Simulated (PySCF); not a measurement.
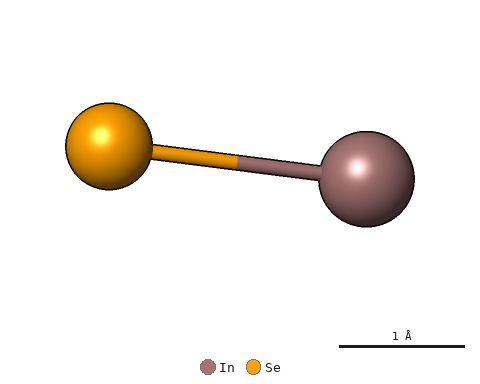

A diatomic species, drawn at its PBE0/STO-3G (UKS) bond length. The species is neutral and a spin doublet. Singly occupied orbitals: σ↑. Program: PySCF 2.14.0; non-relativistic.

Give the equilibrium distance and the harmonic wavenumber with CCSD/STO-3G (UHF); MP2/STO-3G (UHF); PBE0/STO-3G (UKS); SCS-MP2/STO-3G (UHF).

The species is InSe.

| level | r_e (Å) | ω_e (cm⁻¹) |
| --- | --- | --- |
| CCSD/STO-3G (UHF) | 2.169 | 367 |
| MP2/STO-3G (UHF) | 2.165 | 391 |
| PBE0/STO-3G (UKS) | 2.117 | 414 |
| SCS-MP2/STO-3G (UHF) | 2.165 | 388 |

The run warned: fragment energies failed; the curve is not smooth near the minimum.
